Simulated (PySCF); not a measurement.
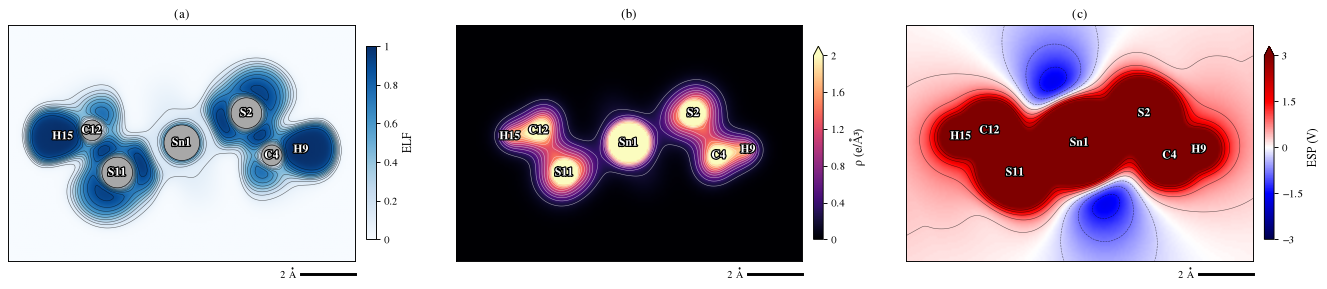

Figure 1: C$_{4}$H$_{12}$F$_{4}$S$_{2}$Sn (SMILES C[S](C)->[Sn]([F])([F])([F])([F])<-[S](C)C). (a) ELF; (b) electron density; (c) molecular electrostatic potential on the plane of atoms Sn1, S2 and C4. Grey discs cover the atomic cores in the ELF map.

Geometry: PBE0-D3(BJ)/def2-SVP; core potentials replace the inner electrons of Sn.

Level of theory: wB97X-D/def2-SVPD, SCF density, gas phase, scalar-relativistic core potentials on the heavy atoms in PySCF 2.14.0.

```csv
atom,x (Å),y (Å),z (Å)
Sn,-0.0072,-0.0017,-0.0003
S,-0.1348,-0.0172,2.6036
C,-1.3341,-1.3631,2.7387
C,-1.1922,1.4407,2.7611
H,-2.1650,-1.1619,2.0497
H,-1.6669,-1.4525,3.7811
H,-0.8120,-2.2712,2.4119
H,-2.0385,1.3345,2.0697
H,-1.5134,1.5485,3.8050
H,-0.5808,2.2960,2.4459
S,0.1227,0.0222,-2.6052
C,1.1734,-1.4402,-2.7684
C,1.3294,1.3621,-2.7353
H,2.0196,-1.3409,-2.0756
H,1.4972,-1.5433,-3.8123
H,0.5582,-2.2944,-2.4586
H,2.1593,1.1536,-2.0474
H,1.6617,1.4542,-3.7776
H,0.8121,2.2713,-2.4037
F,1.9588,-0.1232,-0.0555
F,-1.9734,0.1185,0.0634
F,0.1126,1.9601,0.0174
F,-0.1295,-1.9626,-0.0294
```

What do the fields say about this system?

Answer. Atoms in the plane: Sn, S, C and H.
C–S (1.81 Å): the density is about 1.3 e/Å³ at the midpoint; the ELF peaks at about 0.95 between the atoms (localised, covalent bonding).
Sn–S (2.61 Å): ρ is about 0.4 e/Å³ halfway; the ELF peaks at about 0.95 in the valence shell of S, 0.9 Å from its nucleus, and drops to about 0.15 between the two atoms.
C–H (1.10 Å): ρ at the midpoint is about 2 e/Å³; the ELF climbs to about 1 towards the hydrogen, as it does in any bond to H (an ordinary covalent bond to hydrogen).
The ELF also peaks beside S11 and S2, away from the bonds: lone-pair regions.
Outside the dense part of the molecule the potential is most negative (−1.6 V) near F22, which lies off the plane.

The TDDFT wB97X-D/def2-SVPD run behind this (23 atoms in its input) took 2.1 min on 2 threads of Intel Xeon 6975P-C, with a peak memory of 2.8 GiB. The host was shared with other jobs.
